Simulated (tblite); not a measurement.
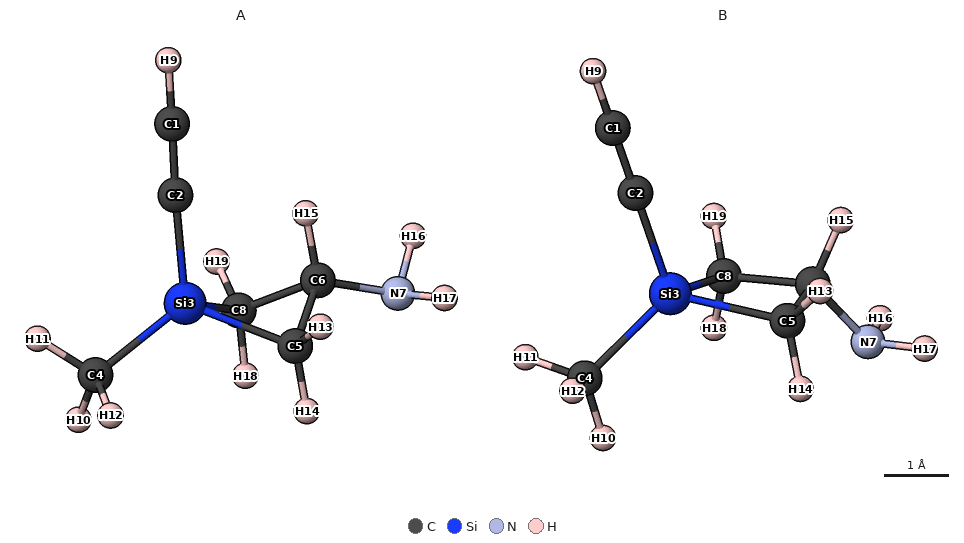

Two geometries of C6H11NSi, drawn at one scale. One is the start of a relaxation, the other its converged end. A ball-and-stick model, seen at a tilt.

Level of theory: GFN2-xTB geometry optimisation, gas phase in tblite 0.8.0. 

Which geometry has the lower energy?

Structure B is the relaxed one. H16 moves most after the best rigid fit: 1.44 Å. Largest moves by element: H 1.44 Å, N 0.79 Å, C 0.76 Å, Si 0.17 Å. Some distances before and after: Si3–C8 1.843 → 1.912 Å, Si3–C4 1.831 → 1.896 Å, N7–H17 1.071 → 1.015 Å, Si3–C5 1.859 → 1.912 Å. Among the angles between lasting bonds that change: C5–C6–C8 86.9° → 100.1°, Si3–C5–H13 108.7° → 119.5°, H13–C5–H14 118.6° → 108.1°. Among other motions, torsion angles change about Si3–C4 by about 40°, C6–C8 by about 30°, C5–C6 by about 30°. After 131 geometry steps the energy has fallen by 142.5 kJ/mol.

Cost: the GFN2-xTB geometry optimisation behind this (19 atoms in its input) needed 4 s (wall time) on one thread of Intel Xeon at 2.5 GHz, with a peak memory of 0.18 GiB. The host was shared with other jobs.
